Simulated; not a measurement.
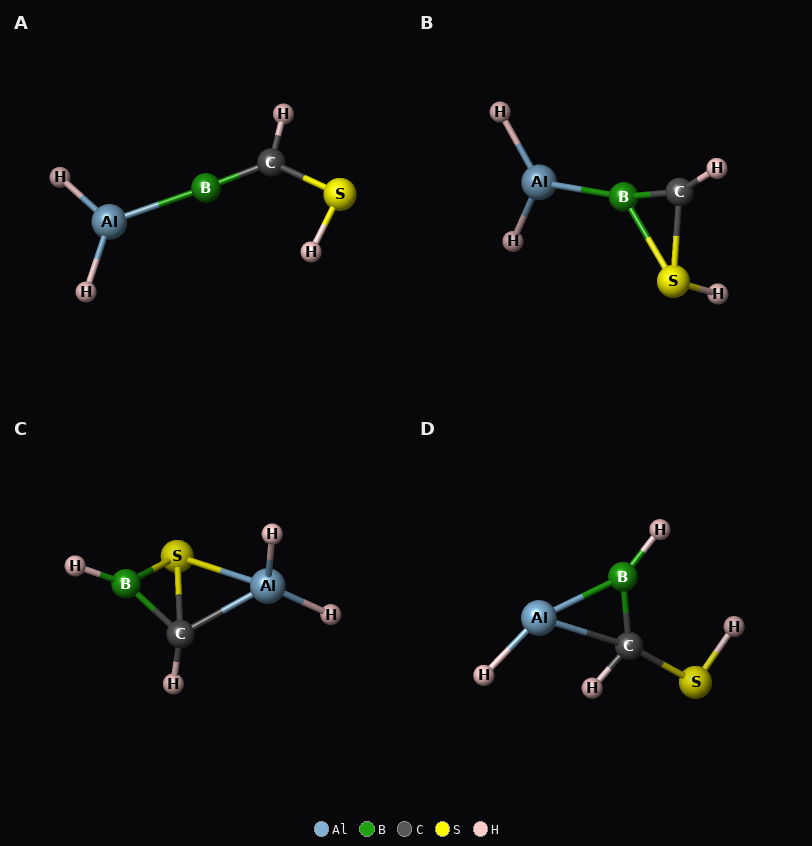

4 stationary structures of one formula. Geometries: PBE0-D4/def2-TZVP. Electronic energies: RHF-CCSD(T) (frozen core)/def2-TZVPP, without zero-point energy. No frequency run is at hand to confirm each as a minimum. Each is one conformer, not always the lowest.

Which is lowest in energy, and by how much?

Answer. C is lowest (C1); D lies 153.9 kJ/mol above it (Cs), B lies 166.3 kJ/mol above it (C1), A lies 196.2 kJ/mol above it (Cs).

Time and hardware: 4 timed runs behind this (CCSD(T)/def2-TZVPP; inputs of 8 atoms) needed 52 to 57 s of wall time each, on 2 threads of Arm Neoverse V1. The hosts were shared with other jobs. The program was a development build.
